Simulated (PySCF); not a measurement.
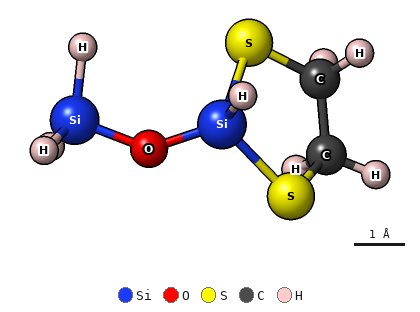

The structure (ball-and-stick view, seen at a tilt). Bond lengths as drawn: C–C 1.55 Å, C–H 1.08 to 1.11 Å, C–S 1.72 to 1.79 Å, H–Si 1.43 to 1.50 Å, O–Si 1.57 to 1.64 Å and S–Si 2.10 to 2.22 Å.

**Run report: C$_{2}$H$_{8}$OS$_{2}$Si$_{2}$, NMR shielding calculation**

The run: NMR shielding calculation of C$_{2}$H$_{8}$OS$_{2}$Si$_{2}$, SMILES [SiH3]O[SiH]1SCCS1. Method and program: GIAO PBE0/pcSseg-1 NMR shielding, non-relativistic, gas phase (PySCF 2.14.0).

The geometry comes from this level: GFN2-xTB, MD frame at 800 fs, 400 K. It belongs to a series of runs on one base structure; here: MD frame at 800 fs, 400 K. Figures and captions count atoms from 1; the log counts them from 0 in places.

## Input file
```
{"job": {"kind": "nmr", "xc": "PBE0", "basis": "pcSseg-1", "pop": false}, "charge": 0, "multiplicity": 1}
Si     2.708800     0.628400     0.612600
O      1.155100     1.140900     0.550300
Si    -0.291000     0.605100     0.825400
S     -1.794000     1.484500    -0.357200
C     -2.447400     0.005800    -1.125100
C     -2.203900    -1.289700    -0.305700
S     -0.715900    -1.547700     0.508100
H      2.650600    -0.613900     1.449000
H      3.170400     0.504300    -0.736600
H      3.279100     1.800000     1.309800
H     -0.673800     0.727900     2.249400
H     -3.481000     0.194200    -1.455500
H     -1.847200    -0.119000    -2.017500
H     -2.975600    -1.519000     0.457400
H     -2.253200    -2.099600    -1.039100
```

The first line tells a small driver script what to run in PySCF; the rest is the geometry in Å.

Run on 1 CPU thread, shared host.

Launch command:
```bash
OMP_NUM_THREADS=1 python <driver script> task.json out
```

## Log
```
coarse grid: 14720 points
cycle   1  E = -1530.7862174569  dE =  9.806e-01  |g| = 7.643e-01  |ddm| = 3.761e+00
cycle   2  E = -1530.6204956604  dE =  1.657e-01  |g| = 1.216e+00  |ddm| = 1.515e+00
cycle   3  E = -1530.8905268012  dE = -2.700e-01  |g| = 1.124e-01  |ddm| = 1.029e+00
cycle   4  E = -1530.8932125014  dE = -2.686e-03  |g| = 4.270e-02  |ddm| = 1.819e-01
cycle   5  E = -1530.8936529569  dE = -4.405e-04  |g| = 9.287e-03  |ddm| = 6.236e-02
cycle   6  E = -1530.8936764070  dE = -2.345e-05  |g| = 3.265e-03  |ddm| = 1.705e-02
cycle   7  E = -1530.8936791034  dE = -2.696e-06  |g| = 7.983e-04  |ddm| = 4.202e-03
final grid: 123944 points
cycle   8  E = -1530.9487338289  dE = -1.891e-05  |g| = 9.180e-03  |ddm| = 2.364e-02
cycle   9  E = -1530.9487165127  dE =  1.732e-05  |g| = 1.303e-02  |ddm| = 1.708e-02
cycle  10  E = -1530.9487497554  dE = -3.324e-05  |g| = 1.218e-03  |ddm| = 1.075e-02
cycle  11  E = -1530.9487500755  dE = -3.201e-07  |g| = 1.994e-04  |ddm| = 1.448e-03
cycle  12  E = -1530.9487500843  dE = -8.827e-09  |g| = 7.504e-05  |ddm| = 3.074e-04
cycle  13  E = -1530.9487500856  dE = -1.315e-09  |g| = 1.839e-05  |ddm| = 8.274e-05
cycle  14  E = -1530.9487500857  dE = -8.095e-11  |g| = 5.025e-06  |ddm| = 2.322e-05
```

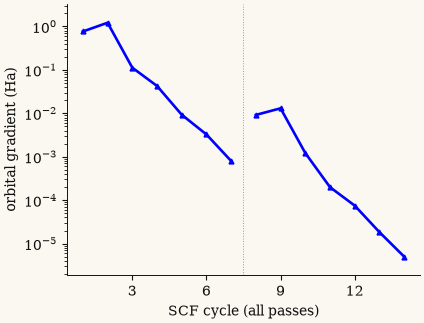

Convergence of the self-consistent field: orbital gradient against the SCF cycle. The dotted line marks the change from a coarse to the final integration grid. The first 7 cycles use a coarse grid, the final grid takes over at cycle 8, and the field converges after 14 cycles in all.

```
converged SCF energy = -1530.9487500857

GIAO shielding tensors (ppm)
atom      isotropic    diamagn.    paramagn.     s11        s22        s33       span
  0 Si     382.811     878.723    -495.912    347.511    362.933    437.988     90.477
  1 O      287.558     399.345    -111.787    240.593    304.730    317.351     76.758
  2 Si     328.561     878.335    -549.774    246.107    342.512    397.064    150.958
  3 S      642.085    1058.412    -416.327    536.217    637.917    752.122    215.905
  4 C      150.302     254.006    -103.704    108.859    166.101    175.947     67.088
  5 C      156.521     248.138     -91.617    116.030    166.593    186.939     70.909
  6 S      616.960    1059.941    -442.980    520.879    596.543    733.459    212.580
  7 H       26.129      28.478      -2.349     22.054     25.819     30.515      8.461
  8 H       26.812      29.318      -2.506     23.032     25.314     32.090      9.059
  9 H       26.211      27.279      -1.068     22.189     24.481     31.962      9.772
 10 H       24.880      28.079      -3.198     21.193     22.388     31.059      9.866
 11 H       28.478      28.899      -0.421     21.871     26.491     37.073     15.202
 12 H       28.597      32.454      -3.857     21.939     27.356     36.497     14.559
 13 H       28.194      28.436      -0.242     19.691     27.141     37.750     18.058
 14 H       28.498      29.525      -1.027     20.898     27.402     37.192     16.294
```

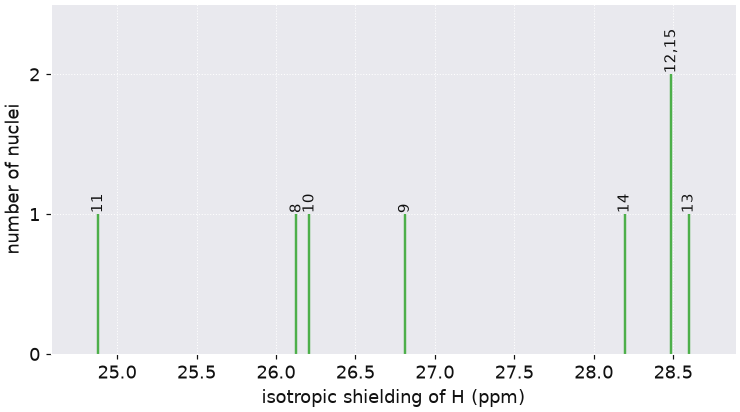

Isotropic shieldings of the hydrogen nuclei in this fixed geometry, labelled by atom number; shielding grows to the right, so chemical shift grows to the left. The least shielded is H11 (24.9 ppm), the most shielded H13 (28.6 ppm).

## Key numbers

```json
{"quantity": "outcome", "value": "converged"}
{"quantity": "total energy", "value": "−1530.948750 hartree"}
{"quantity": "HOMO", "value": "−6.68 eV"}
{"quantity": "LUMO", "value": "−0.42 eV"}
{"quantity": "dipole moment", "value": "1.49 D"}
{"quantity": "isotropic shielding, Si", "value": "328.6 to 382.8 ppm"}
{"quantity": "isotropic shielding, O", "value": "287.6 ppm"}
{"quantity": "isotropic shielding, S", "value": "617.0 to 642.1 ppm"}
{"quantity": "isotropic shielding, C", "value": "150.3 to 156.5 ppm"}
{"quantity": "isotropic shielding, H", "value": "24.9 to 28.6 ppm"}
{"quantity": "wall time", "value": "69 s"}
{"quantity": "peak memory", "value": "0.83 GiB"}
```

Hardware: one thread of Intel Xeon at 2.5 GHz. The machine was shared with other jobs.
